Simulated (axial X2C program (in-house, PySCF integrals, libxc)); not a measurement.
**Relativistic diatomic calculation for TcN**

TcN, single determinant with Ω = 2 (not the lowest found). The distance is the PBE0 minimum at charge 0. Level asked for: expectation values, HF and Kohn-Sham, two-component X2C with atomic mean-field Coulomb and Gaunt terms, Tc dyall-cv3z, N dyall-av3z (cores contracted) (axial X2C program (in-house, PySCF integrals, libxc)).

**Input file**
```
{"zs": [43, 7], "q": 0, "bas": ["dyall-cv3z", "dyall-av3z"], "r0": 1.8, "levels": ["PBE0", "HF", "PBE", "TPSSh", "B3LYP"], "nst": 3}
```

The line is the task of a batch: nuclear charges, charge, bases, the levels to run, a first guess of the distance and further settings. This report covers the levels named above. The log is that of the reference distance, started from orbitals converged before.

Hardware: 1 thread of Arm Neoverse V2, 24 GiB of memory available, shared host.

The run was one of a batch that the task file lists, launched with:
```bash
python <driver script> task.json out
```

**The program's output**
```
two-component X2C + atomic mean field  PBE0
basis functions 207  fitting functions 961  grid points 5074
iter        total energy     max residual
   1      -4338.026696571     8.26e-06
   2      -4338.026696576     1.89e-05
   3      -4338.026696582     5.26e-06
   4      -4338.026696589     2.73e-06
   5      -4338.026696590     2.37e-06
converged
one-electron -6171.79368619  Coulomb 1874.46572801  exact exchange -33.43046345  xc functional -102.62220971  nuclear repulsion 97.42039174  atomic mean-field constant -2.06645699
```

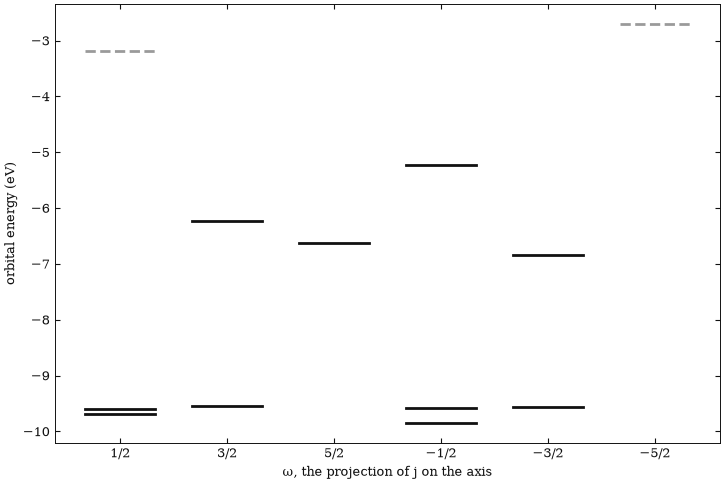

*Orbital energies (PBE0) near the frontier at 1.64 Å, filled (solid) and empty (dashed).*

The highest filled spinor (−1/2; 56 % Tc s, 17 % N p) lies at −5.23 eV, the lowest empty one (1/2; 55 % Tc s, 19 % N p) at −3.19 eV.

**Outcome**

| quantity | value |
| --- | --- |
| outcome | HF not converged |
| wall time | 8.4 s |
| peak memory | 0.36 GiB |

**What went wrong**

The SCF did not converge for HF; the log shown is that of a level that did.
